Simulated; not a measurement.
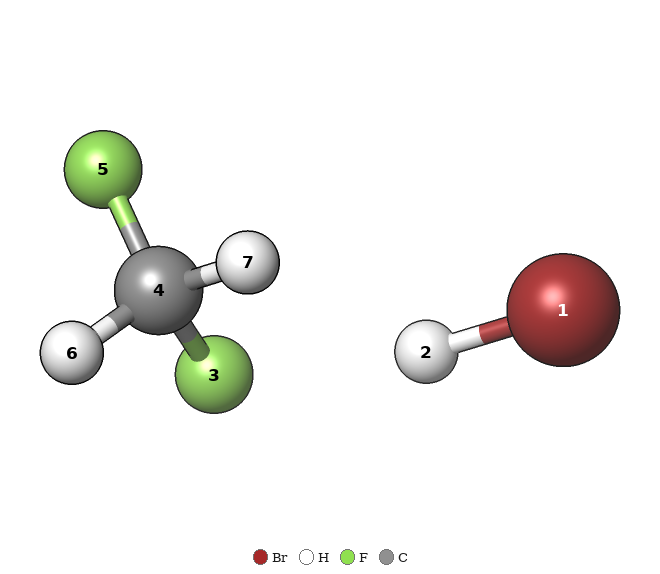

The atoms are numbered. The computed structure is the end point of a PBE-D4/def2-SVP optimisation. No frequency run is at hand to confirm it as a minimum.

Which atoms are bonded, and how long are the bonds?

| bond | length (Å) | order |
| --- | --- | --- |
| Br1–H2 | 1.443 | single |
| F3–C4 | 1.379 | single |
| C4–F5 | 1.353 | single |
| C4–H6 | 1.114 | single |
| C4–H7 | 1.114 | single |

Time and hardware: the run behind this (7 atoms in its input) took 17 s of wall time on 4 threads of AMD EPYC 7R43. The host was shared with other jobs. The program was a development build.
